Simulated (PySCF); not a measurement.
**CH13FSi6: NMR shielding calculation**

The run: NMR shielding calculation of CH13FSi6. Method and program: GIAO mPW1PW91/pcSseg-1 NMR shielding, non-relativistic, IEF-PCM water (PySCF 2.14.0).

The geometry comes from this level: GFN2-xTB. Figures and captions count atoms from 1; the log counts them from 0 in places.

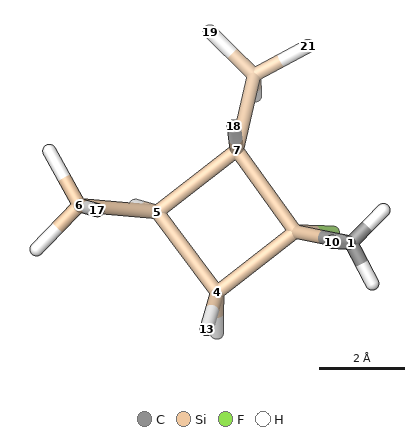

**Figure 1.** The input geometry (stick view, seen at a tilt; atoms are numbered from 1 in the order of the input).

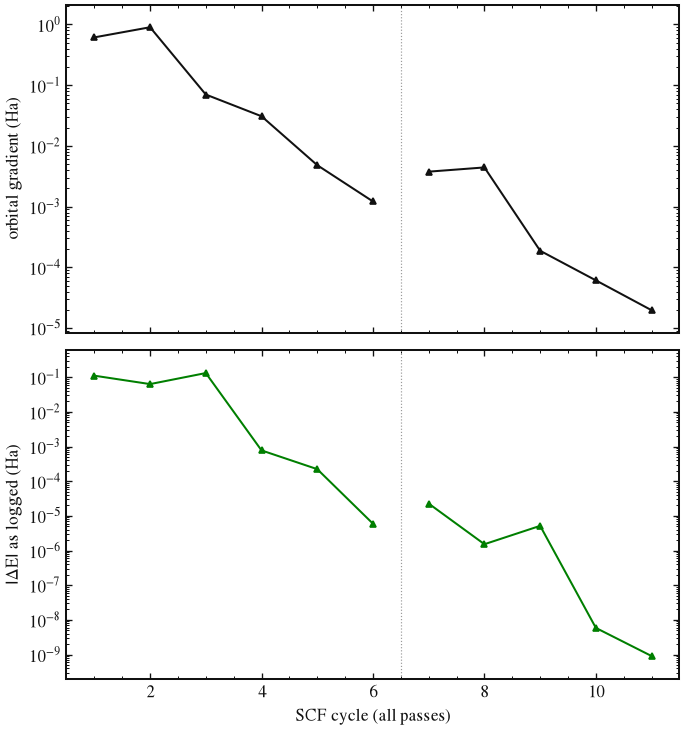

**Figure 2.** Convergence of the self-consistent field: orbital gradient and size of the energy change against the SCF cycle. The dotted line marks the change from a coarse to the final integration grid. The first 6 cycles use a coarse grid, the final grid takes over at cycle 7, and the field converges after 11 cycles in all.

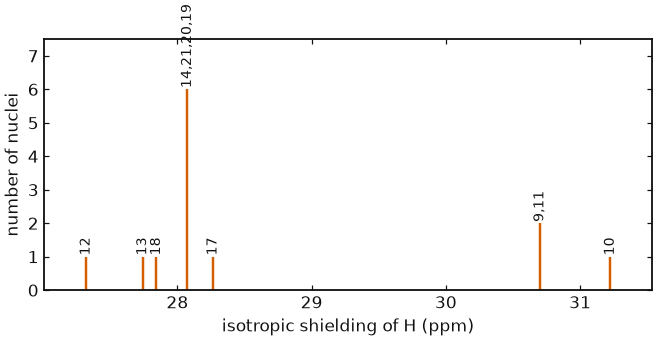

**Figure 3.** Isotropic shieldings of the hydrogen nuclei in this fixed geometry, labelled by atom number; shielding grows to the right, so chemical shift grows to the left. The least shielded is H12 (27.3 ppm), the most shielded H10 (31.2 ppm).

These pictures come from the run below.

Input file
```
{"job": {"xc": "mPW1PW91", "basis": "pcSseg-1", "solvent": "water", "kind": "nmr", "pop": false}, "charge": 0, "multiplicity": 1}
C      0.522322    -3.187591     1.029478
Si     0.532663    -1.711023    -0.170180
F      1.728802    -2.116255    -1.218283
Si    -1.391498    -1.082368    -1.365045
Si    -1.010405     1.170533    -0.718122
Si    -2.712334     2.394908     0.262582
Si     0.914038     0.511368     0.558780
Si     2.966912     1.555689     0.316568
H      0.283644    -4.117767     0.519451
H     -0.213917    -3.040669     1.813477
H      1.491646    -3.315171     1.505055
H     -1.443846    -1.395778    -2.798301
H     -2.649574    -1.652875    -0.858498
H     -0.557887     1.953985    -1.893162
H     -2.289927     3.724200     0.712409
H     -3.874890     2.607673    -0.604309
H     -3.202445     1.690088     1.450473
H      0.553164     0.598042     1.997406
H      2.933960     2.957374     0.749087
H      3.353279     1.553888    -1.095995
H      4.057371     0.918693     1.062490
```

The first line tells a small driver script what to run in PySCF; the rest is the geometry in Å.

Run as:
```bash
OMP_NUM_THREADS=1 python <driver script> task.json out
```

What the program printed
```
coarse grid: 19976 points
cycle   1  E = -1882.6488515147  dE =  1.109e-01  |g| = 6.130e-01  |ddm| = 4.183e+00
cycle   2  E = -1882.5854304096  dE =  6.342e-02  |g| = 9.003e-01  |ddm| = 1.322e+00
cycle   3  E = -1882.7173896182  dE = -1.320e-01  |g| = 7.019e-02  |ddm| = 8.354e-01
cycle   4  E = -1882.7181650064  dE = -7.754e-04  |g| = 3.081e-02  |ddm| = 7.964e-02
cycle   5  E = -1882.7183881324  dE = -2.231e-04  |g| = 4.820e-03  |ddm| = 3.031e-02
cycle   6  E = -1882.7183940894  dE = -5.957e-06  |g| = 1.217e-03  |ddm| = 7.982e-03
final grid: 164208 points
cycle   7  E = -1882.7595536292  dE = -2.267e-05  |g| = 3.770e-03  |ddm| = 2.330e-02
cycle   8  E = -1882.7595521028  dE =  1.526e-06  |g| = 4.425e-03  |ddm| = 7.803e-03
cycle   9  E = -1882.7595572711  dE = -5.168e-06  |g| = 1.878e-04  |ddm| = 4.065e-03
cycle  10  E = -1882.7595572770  dE = -5.878e-09  |g| = 6.111e-05  |ddm| = 2.828e-04
cycle  11  E = -1882.7595572779  dE = -9.063e-10  |g| = 1.969e-05  |ddm| = 1.321e-04
converged SCF energy = -1882.7595572779

GIAO shielding tensors (ppm)
atom      isotropic    diamagn.    paramagn.     s11        s22        s33       span
  0 C      177.792     254.064     -76.272    163.909    177.581    191.886     27.978
  1 Si     257.843     879.089    -621.247    215.551    252.097    305.880     90.329
  2 F      389.636     469.982     -80.346    336.474    410.570    421.864     85.389
  3 Si     422.195     882.507    -460.312    354.081    414.309    498.195    144.115
  4 Si     469.029     883.188    -414.158    444.348    456.223    506.517     62.169
  5 Si     454.307     880.152    -425.845    431.821    454.697    476.403     44.582
  6 Si     435.923     884.088    -448.164    356.432    449.683    501.655    145.223
  7 Si     457.127     880.374    -423.247    434.947    461.810    474.624     39.677
  8 H       30.688      28.024       2.664     26.553     27.882     37.629     11.076
  9 H       31.225      31.709      -0.484     27.244     29.200     37.232      9.988
 10 H       30.712      29.551       1.161     26.380     28.534     37.222     10.843
 11 H       27.319      30.381      -3.061     23.679     25.076     33.203      9.524
 12 H       27.741      30.909      -3.168     24.252     26.161     32.811      8.559
 13 H       27.982      31.481      -3.499     24.619     25.885     33.440      8.821
 14 H       28.144      29.039      -0.895     24.287     26.131     34.016      9.729
 15 H       28.140      28.665      -0.525     24.411     25.699     34.309      9.897
 16 H       28.265      29.606      -1.341     24.655     26.743     33.396      8.741
 17 H       27.844      32.415      -4.572     25.309     26.161     32.061      6.752
 18 H       28.095      29.111      -1.015     24.208     26.104     33.975      9.767
 19 H       28.059      29.688      -1.629     24.564     26.539     33.073      8.509
 20 H       28.024      29.016      -0.992     24.160     25.854     34.059      9.898
```

Summary

| quantity | value |
| --- | --- |
| outcome | converged |
| total energy | −1882.759557 hartree |
| HOMO | −7.30 eV |
| LUMO | −1.57 eV |
| dipole moment | 2.09 D |
| isotropic shielding, C | 177.8 ppm |
| isotropic shielding, Si | 257.8 to 469.0 ppm |
| isotropic shielding, F | 389.6 ppm |
| isotropic shielding, H | 27.3 to 31.2 ppm |
| hardware | 1 CPU thread, shared host |
| wall time | 46 s |
| peak memory | 1.4 GiB |

Hardware used: one thread of Intel Xeon Platinum 8581C. The machine was shared with other jobs.
